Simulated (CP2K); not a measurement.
# Core excitations of 2-methylthiophene, part 3 of 3

Wanted: line positions and strengths at the C K edge of 2-methylthiophene.

CP2K 2026.2; core excitations of 2-methylthiophene by linear-response TDDFT with core-valence separation.

So far. Step 4 (GW2X correction, C K edge): Against PBEh(45%) in aug-cc-pVDZ, the leading lines move by +6.27 eV (C1, to 290.96), +4.92 eV (C2, to 287.00), +5.67 eV (C3, to 287.50), +5.67 eV (C4, to 287.42) and +5.19 eV (C5, to 287.07). Step 6 (GW2X on another functional, C K edge): The closing ENERGY line (-590.344 Ha) differs from the SCF total energy (-591.978 Ha); it is printed after the GW2X step and isn't used here.

## 7. Another basis, C K edge

Level of this step: core excitations by linear-response TDDFT with core-valence separation, all-electron GAPW, PBEh(45%) (CP2K).

Changed: basis from aug-cc-pVDZ to pc-2.

Input file run.inp:

```
&GLOBAL
  PROJECT mol
  RUN_TYPE ENERGY
  PRINT_LEVEL LOW
  PREFERRED_DIAG_LIBRARY SCALAPACK
&END GLOBAL
&FORCE_EVAL
  &DFT
    BASIS_SET_FILE_NAME EMSL_BASIS_SETS
    POTENTIAL_FILE_NAME POTENTIAL
    AUTO_BASIS RI_XAS MEDIUM
    CHARGE 0
    &MGRID
      CUTOFF 300
      REL_CUTOFF 50
      NGRIDS 5
    &END MGRID
    &QS
      METHOD GAPW
    &END QS
    &POISSON
      PERIODIC NONE
      PSOLVER WAVELET
    &END POISSON
    &SCF
      SCF_GUESS ATOMIC
      EPS_SCF 1.0E-07
      MAX_SCF 60
    &END SCF
    &XC
      &XC_FUNCTIONAL
        &HYB_GGA_XC_PBEH
          _BETA 0.45
        &END HYB_GGA_XC_PBEH
      &END XC_FUNCTIONAL
      &HF
        FRACTION 0.45
        &MEMORY
          MAX_MEMORY 6000
        &END MEMORY
      &END HF
    &END XC
    &XAS_TDP
      &DONOR_STATES
        DEFINE_EXCITED BY_INDEX
        ATOM_LIST 1 2 3 4 5
        STATE_TYPES 1s 1s 1s 1s 1s
        N_SEARCH 10
        LOCALIZE
      &END DONOR_STATES
      TAMM_DANCOFF T
      N_EXCITED 30
      GRID C 150 200
      &KERNEL
        RI_REGION 3
        &XC_FUNCTIONAL
          &HYB_GGA_XC_PBEH
            _BETA 0.45
          &END HYB_GGA_XC_PBEH
        &END XC_FUNCTIONAL
        &EXACT_EXCHANGE
          FRACTION 0.45
        &END EXACT_EXCHANGE
      &END KERNEL
    &END XAS_TDP
    &LOCALIZE
    &END LOCALIZE
  &END DFT
  &SUBSYS
    &CELL
      ABC 14 14 14
      PERIODIC NONE
    &END CELL
    &TOPOLOGY
      &CENTER_COORDINATES
      &END CENTER_COORDINATES
    &END TOPOLOGY
    &COORD
      C    -2.005800    0.200098    0.014956
      C    -0.507679    0.177105    0.026890
      C     0.331128   -0.898666   -0.172248
      C     1.714260   -0.565529   -0.089240
      C     1.918208    0.767884    0.175222
      S     0.423295    1.608692    0.319657
      H    -2.421871    0.530116    0.977994
      H    -2.402630    0.870725   -0.761154
      H    -2.387634   -0.808979   -0.187048
      H    -0.042778   -1.901585   -0.373746
      H     2.524273   -1.280194   -0.220215
      H     2.857229    1.300334    0.288933
    &END COORD
    &KIND C
      BASIS_SET pc-2
      POTENTIAL ALL
    &END KIND
    &KIND S
      BASIS_SET pc-2
      POTENTIAL ALL
    &END KIND
    &KIND H
      BASIS_SET pc-2
      POTENTIAL ALL
    &END KIND
  &END SUBSYS
&END FORCE_EVAL
```

Started as:

```console
$ OMP_NUM_THREADS=2 cp2k.psmp -i run.inp -o run.out
```

Numbers of over 12 decimals in the logs are rounded to 6 here.

The log of the run:

```text
 [... SCF ...]
 Total energy:                                              -592.089726
 [...]
  # Start of calculations for donor state of type 1s for atom   3 of kind C
    The following localized MO(s) have been associated with the donor state(s)
    based on the overlap with the components of a minimal STO basis:
                                             Spin   MO index     overlap(sum)
                                                1          6          0.99879
[...]
Mulliken population analysis retricted to the associated MO(s) yields:
                                                  Spin  MO index     charge
                                                     1         2      1.000
    Calculations done:
    First singlet XAS excitation energy (eV):                281.785152
  !===========================================================================!
  !     End of TDDFPT driven X-rays absorption spectroscopy calculations      !
  !===========================================================================!
 ENERGY| Total FORCE_EVAL ( QS ) energy [hartree]           -592.089726
```

Elapsed: 2.1 min, on 2 threads of Arm Neoverse V2, shared host; peak memory 3.7 GiB.

Against PBEh(45%) in aug-cc-pVDZ, the leading lines move by -0.06 eV (C1, to 284.63), -0.29 eV (C2, to 281.79), -0.31 eV (C3, to 281.52), -0.32 eV (C4, to 281.43) and -0.31 eV (C5, to 281.57); the strength of C1's goes from 0.0206 to 0.0283. The next line of C1 over the strength cut lies 0.63 eV higher, against 0.48.

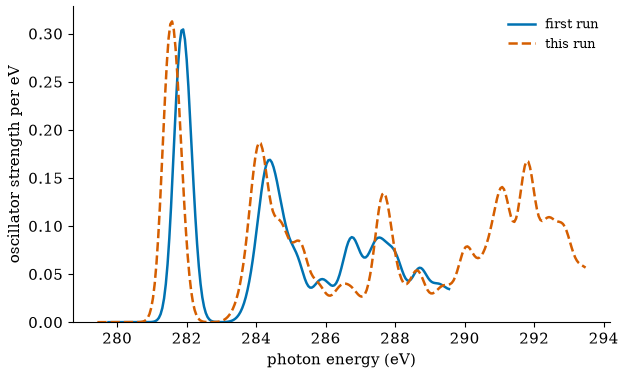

This run beside the first.

## 8. Full TDDFT, C K edge

Changed: the Tamm–Dancoff approximation dropped. The orbitals of the earlier run with this functional and basis are copied in, so most of the SCF is skipped.

Input file run.inp:

```
&GLOBAL
  PROJECT mol
  RUN_TYPE ENERGY
  PRINT_LEVEL LOW
  PREFERRED_DIAG_LIBRARY SCALAPACK
&END GLOBAL
&FORCE_EVAL
  &DFT
    BASIS_SET_FILE_NAME EMSL_BASIS_SETS
    POTENTIAL_FILE_NAME POTENTIAL
    AUTO_BASIS RI_XAS MEDIUM
    CHARGE 0
    &MGRID
      CUTOFF 300
      REL_CUTOFF 50
      NGRIDS 5
    &END MGRID
    &QS
      METHOD GAPW
    &END QS
    &POISSON
      PERIODIC NONE
      PSOLVER WAVELET
    &END POISSON
    &SCF
      SCF_GUESS RESTART
      EPS_SCF 1.0E-07
      MAX_SCF 60
    &END SCF
    &XC
      &XC_FUNCTIONAL
        &HYB_GGA_XC_PBEH
          _BETA 0.45
        &END HYB_GGA_XC_PBEH
      &END XC_FUNCTIONAL
      &HF
        FRACTION 0.45
        &MEMORY
          MAX_MEMORY 6000
        &END MEMORY
      &END HF
    &END XC
    &XAS_TDP
      &DONOR_STATES
        DEFINE_EXCITED BY_INDEX
        ATOM_LIST 1 2 3 4 5
        STATE_TYPES 1s 1s 1s 1s 1s
        N_SEARCH 10
        LOCALIZE
      &END DONOR_STATES
      TAMM_DANCOFF F
      N_EXCITED 30
      GRID C 150 200
      &KERNEL
        RI_REGION 3
        &XC_FUNCTIONAL
          &HYB_GGA_XC_PBEH
            _BETA 0.45
          &END HYB_GGA_XC_PBEH
        &END XC_FUNCTIONAL
        &EXACT_EXCHANGE
          FRACTION 0.45
        &END EXACT_EXCHANGE
      &END KERNEL
    &END XAS_TDP
    &LOCALIZE
    &END LOCALIZE
  &END DFT
  &SUBSYS
    &CELL
      ABC 14 14 14
      PERIODIC NONE
    &END CELL
    &TOPOLOGY
      &CENTER_COORDINATES
      &END CENTER_COORDINATES
    &END TOPOLOGY
    &COORD
      C    -2.005800    0.200098    0.014956
      C    -0.507679    0.177105    0.026890
      C     0.331128   -0.898666   -0.172248
      C     1.714260   -0.565529   -0.089240
      C     1.918208    0.767884    0.175222
      S     0.423295    1.608692    0.319657
      H    -2.421871    0.530116    0.977994
      H    -2.402630    0.870725   -0.761154
      H    -2.387634   -0.808979   -0.187048
      H    -0.042778   -1.901585   -0.373746
      H     2.524273   -1.280194   -0.220215
      H     2.857229    1.300334    0.288933
    &END COORD
    &KIND C
      BASIS_SET aug-cc-pVDZ
      POTENTIAL ALL
    &END KIND
    &KIND S
      BASIS_SET aug-cc-pVDZ
      POTENTIAL ALL
    &END KIND
    &KIND H
      BASIS_SET aug-cc-pVDZ
      POTENTIAL ALL
    &END KIND
  &END SUBSYS
&END FORCE_EVAL
```

The log of the run:

```text
 [... SCF ...]
 Total energy:                                              -592.027573
 [...]
  # Start of calculations for donor state of type 1s for atom   3 of kind C
    The following localized MO(s) have been associated with the donor state(s)
    based on the overlap with the components of a minimal STO basis:
                                             Spin   MO index     overlap(sum)
                                                1          6          0.97666
[...]
Mulliken population analysis retricted to the associated MO(s) yields:
                                                  Spin  MO index     charge
                                                     1         2      0.981
    Calculations done:
    First singlet XAS excitation energy (eV):                282.080514
  !===========================================================================!
  !     End of TDDFPT driven X-rays absorption spectroscopy calculations      !
  !===========================================================================!
 ENERGY| Total FORCE_EVAL ( QS ) energy [hartree]           -592.027573
```

The job ended after 42 s (2 threads; peak memory 2.3 GiB).

Against PBEh(45%) in aug-cc-pVDZ, the leading lines stay where they were.

## 9. A changed run, C K edge

In this try the input is made faulty on purpose, to show what that does.

Input file run.inp:

```
&GLOBAL
  PROJECT mol
  RUN_TYPE ENERGY
  PRINT_LEVEL LOW
  PREFERRED_DIAG_LIBRARY SCALAPACK
&END GLOBAL
&FORCE_EVAL
  &DFT
    BASIS_SET_FILE_NAME EMSL_BASIS_SETS
    POTENTIAL_FILE_NAME POTENTIAL
    AUTO_BASIS RI_XAS MEDIUM
    CHARGE 0
    &MGRID
      CUTOFF 300
      REL_CUTOFF 50
      NGRIDS 5
    &END MGRID
    &QS
      METHOD GAPW
    &END QS
    &POISSON
      PERIODIC NONE
      PSOLVER WAVELET
    &END POISSON
    &SCF
      SCF_GUESS RESTART
      EPS_SCF 1.0E-07
      MAX_SCF 60
    &END SCF
    &XC
      &XC_FUNCTIONAL
        &HYB_GGA_XC_PBEH
          _BETA 0.45
        &END HYB_GGA_XC_PBEH
      &END XC_FUNCTIONAL
      &HF
        FRACTION 0.45
        &MEMORY
          MAX_MEMORY 6000
        &END MEMORY
      &END HF
    &END XC
    &XAS_TDP
      &DONOR_STATES
        DEFINE_EXCITED BY_INDEX
        ATOM_LIST 1 2 3 4 5
        STATE_TYPES 1s 1s 1s 1s 1s
        N_SEARCH 10
        LOCALIZE
      &END DONOR_STATES
      TAMM_DANCOFF T
      N_EXCITED 30
      GRID C 150 200
      &KERNEL
        RI_REGION 3
        &XC_FUNCTIONAL
          &HYB_GGA_XC_PBEH
            _BETA 0.45
          &END HYB_GGA_XC_PBEH
        &END XC_FUNCTIONAL
      &END KERNEL
    &END XAS_TDP
    &LOCALIZE
    &END LOCALIZE
  &END DFT
  &SUBSYS
    &CELL
      ABC 14 14 14
      PERIODIC NONE
    &END CELL
    &TOPOLOGY
      &CENTER_COORDINATES
      &END CENTER_COORDINATES
    &END TOPOLOGY
    &COORD
      C    -2.005800    0.200098    0.014956
      C    -0.507679    0.177105    0.026890
      C     0.331128   -0.898666   -0.172248
      C     1.714260   -0.565529   -0.089240
      C     1.918208    0.767884    0.175222
      S     0.423295    1.608692    0.319657
      H    -2.421871    0.530116    0.977994
      H    -2.402630    0.870725   -0.761154
      H    -2.387634   -0.808979   -0.187048
      H    -0.042778   -1.901585   -0.373746
      H     2.524273   -1.280194   -0.220215
      H     2.857229    1.300334    0.288933
    &END COORD
    &KIND C
      BASIS_SET aug-cc-pVDZ
      POTENTIAL ALL
    &END KIND
    &KIND S
      BASIS_SET aug-cc-pVDZ
      POTENTIAL ALL
    &END KIND
    &KIND H
      BASIS_SET aug-cc-pVDZ
      POTENTIAL ALL
    &END KIND
  &END SUBSYS
&END FORCE_EVAL
```

The log of the run:

```text
 [... SCF ...]
 Total energy:                                              -592.027573
 [...]
  # Start of calculations for donor state of type 1s for atom   3 of kind C
    The following localized MO(s) have been associated with the donor state(s)
    based on the overlap with the components of a minimal STO basis:
                                             Spin   MO index     overlap(sum)
                                                1          6          0.97666
[...]
Mulliken population analysis retricted to the associated MO(s) yields:
                                                  Spin  MO index     charge
                                                     1         2      0.981
    Calculations done:
    First singlet XAS excitation energy (eV):                287.235310
  !===========================================================================!
  !     End of TDDFPT driven X-rays absorption spectroscopy calculations      !
  !===========================================================================!
 ENERGY| Total FORCE_EVAL ( QS ) energy [hartree]           -592.027573
```

It took 42 s on 2 threads; peak memory 2.3 GiB; 71 s of CPU time.

The input has a fault: exact exchange is left out of the kernel though the ground state has it. Against PBEh(45%) in aug-cc-pVDZ, the leading lines move by +5.23 eV (C2, to 287.31), +4.39 eV (C3, to 286.22), +4.57 eV (C4, to 286.32) and +5.11 eV (C5, to 286.99); the strength of C2's goes from 0.0523 to 0.0151, so the two may not be the same state. For C1 the rule picks another line of the list in the two runs, so no shift is given. The next line of C2 over the strength cut lies 1.55 eV higher, against 2.42.

Exact exchange in the kernel carries most of the electron–hole attraction. Without it the lines fall back towards bare orbital-energy differences, higher up and mixed.

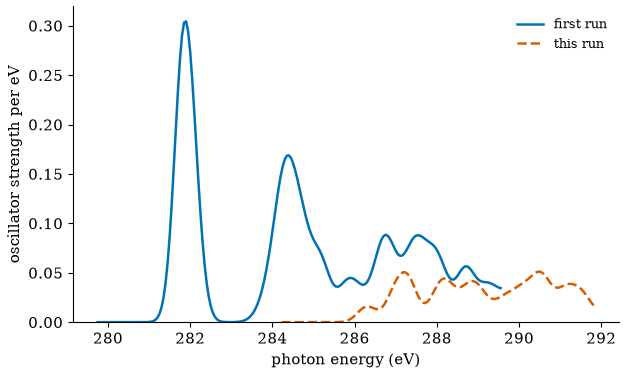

This run beside the first.

## 10. The C K edge level by level

| level | exact exchange (%) | C1 (eV) | C2 (eV) | C3 (eV) | C4 (eV) | C5 (eV) |
| --- | --- | --- | --- | --- | --- | --- |
| PBE0 | 25 | 278.09* | 276.51 | 276.01 | 276.03 | 276.26 |
| PBEh(45%) | 45 | 284.69* | 282.08 | 281.83 | 281.75 | 281.88 |
| PBE0 + GW2X | 25 | 291.54* | 288.65 | 288.93 | 288.93 | 288.66 |
| PBEh(45%) + GW2X | 45 | 290.96* | 287.00 | 287.50 | 287.42 | 287.07 |

Leading lines; a star marks one with a weaker line over the strength cut below it.

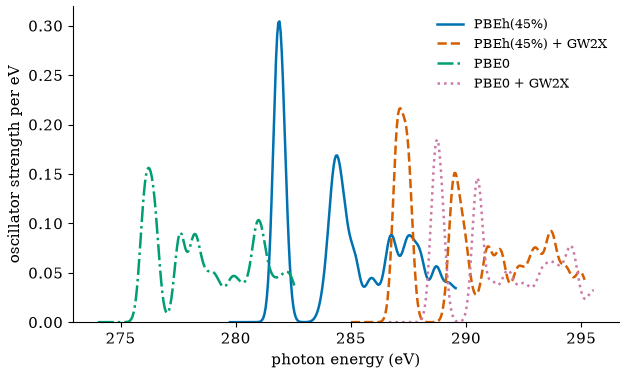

The spectrum at each level.

## 11. Outcome

```
C 1s ionisation energy, PBEh(45%) + GW2X  : C1 292.38, C2 291.83, C3 291.61, C4 291.71 and C5 291.80 eV
C K edge, leading lines, PBEh(45%) + GW2X : C1 290.96 eV, C2 287.00 eV, C3 287.50 eV, C4 287.42 eV and C5 287.07 eV
```

**Reading.** At PBEh(45%) + GW2X the leading lines run from C2 (bonded to 2 C and S) to C1 (bonded to C and 3 H) over 3.96 eV. Lines are vertical, at one geometry, with no vibrational structure. GW2X ionisation energies and lines can be off by 1 to 2 eV either way, and a good line position may hide errors that cancel. These values hold no scalar relativity, about 0.1 eV for C 1s. Rydberg lines, and the discretised continuum above threshold, depend on the basis and the box.

[Banner, clock and machine lines of the logs are left out without a mark of their own.]

[Logs are printed without paths, hosts, clocks, repeated set-up lines and the standing remarks that a program may print on its own settings, such as how far it seeks lower states.]

[Hosts, paths, dates, database ids (printed as entryN), source tags and the programs' standing remarks are cut or masked in the printed files.]
